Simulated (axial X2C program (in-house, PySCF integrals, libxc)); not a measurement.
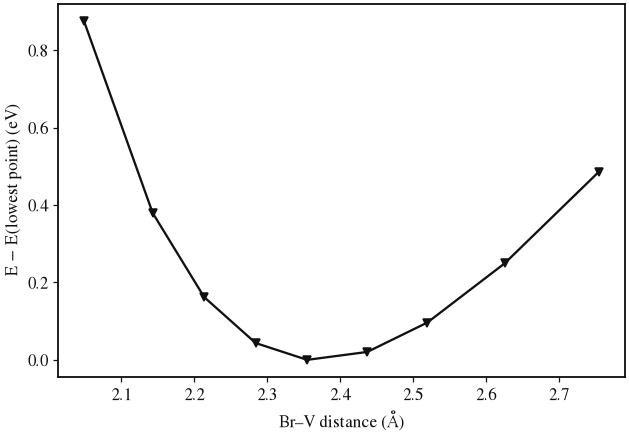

Fig. 1: Energy at 9 bond lengths, for one set of occupations held fixed; the line joins the points. A polynomial of degree 6 through 9 points gives rₑ = 2.371 Å, ωₑ = 306.3 cm⁻¹, ωₑxₑ = 0.90 cm⁻¹ and Bₑ = 0.09689 cm⁻¹. The minimum lies 3.67 eV below Br + V, each computed as one determinant at the same level.

**Run report: BrV, relativistic diatomic calculation**

System: BrV, single determinant with M_S = 2 and |Λ| = 2 (not the lowest found).
Method: PBE0, spin-free X2C-1e, Br dyall-cv3z, V dyall-cv3z (cores contracted) (axial X2C program (in-house, PySCF integrals, libxc)).

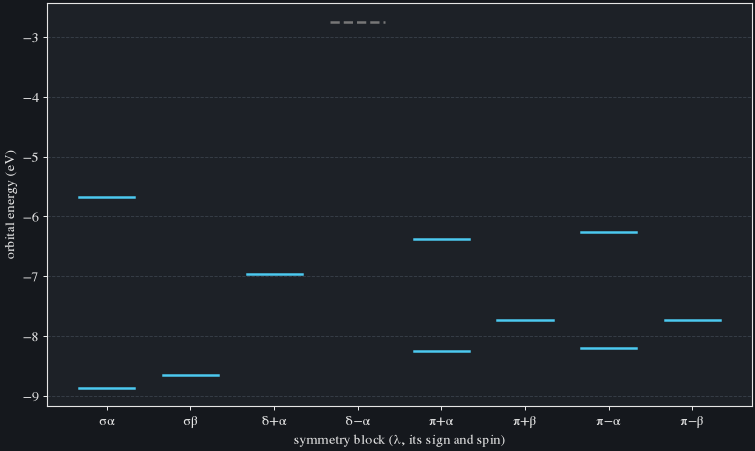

Fig. 2: Orbital energies near the frontier at 2.35 Å, filled (solid) and empty (dashed); a label such as π−α means λ = −1 and α spin. The highest filled orbital (σα; 56 % V s, 37 % V d) lies at −5.67 eV, the lowest empty one (δ−α; 100 % V d) at −2.74 eV.

These pictures come from the run below.

### The input
```
{"zs": [35, 23], "q": 0, "bas": ["dyall-cv3z", "dyall-cv3z"], "levels": ["PBE0", "HF", "BLYP"], "cc": true, "r0": 2.48, "thr": -2.0, "nmax": 90, "npts": 10, "nst": 2, "ntry": 6}
```

The line is the task of a batch: nuclear charges, charge, bases, the levels to run, a first guess of the distance and further settings. This report covers PBE0 without spin-orbit coupling. The log is that of the reference distance 2.355 Å.

Launched within a batch (the task file carries these settings):
```bash
python <driver script> task.json out
```

### Log
```
spin-free X2C-1e  PBE0
basis functions 218  fitting functions 1216  grid points 5799
iter        total energy     max residual
   1      -3555.149412996     2.52e-01
   2      -3555.152466507     2.82e-04
   3      -3555.152467381     1.87e-04
   4      -3555.152467648     5.44e-05
   5      -3555.152467671     2.83e-05
   6      -3555.152467674     6.26e-06
converged
one-electron -5289.96914146  Coulomb 1692.18986146  exact exchange -33.95744485  xc functional -104.30222044  nuclear repulsion 180.88647762
```

### The points of the curve

```tsv
R (Å)	E (hartree)	dipole (D; origin at the first atom, positive when the second is positive)	highest filled (eV)	lowest empty (eV)
2.049	−3555.120285	3.23	−5.49	−2.34
2.143	−3555.138522	3.60	−5.52	−2.46
2.214	−3555.146507	3.89	−5.56	−2.55
2.284	−3555.150869	4.20	−5.61	−2.65
2.355	−3555.152468	4.51	−5.67	−2.74
2.437	−3555.151715	4.90	−5.74	−2.85
2.520	−3555.148925	5.29	−5.81	−2.95
2.626	−3555.143310	5.81	−5.91	−3.08
2.755	−3555.134596	6.46	−6.03	−3.22
```

### Key numbers

- outcome: converged
- bond length rₑ: 2.371 Å
- ωₑ: 306.3 cm⁻¹
- energy at the minimum: −3555.15252 hartree
- depth below the fragments: 3.67 eV
- largest ⟨S²⟩ along the curve: 6.02
- hardware: 1 thread of Arm Neoverse V1, 24 GiB of memory available, shared host
- wall time: 11 s
- peak memory: 0.82 GiB

### Notes

Caveats: 9 of the 10 points asked for were kept.
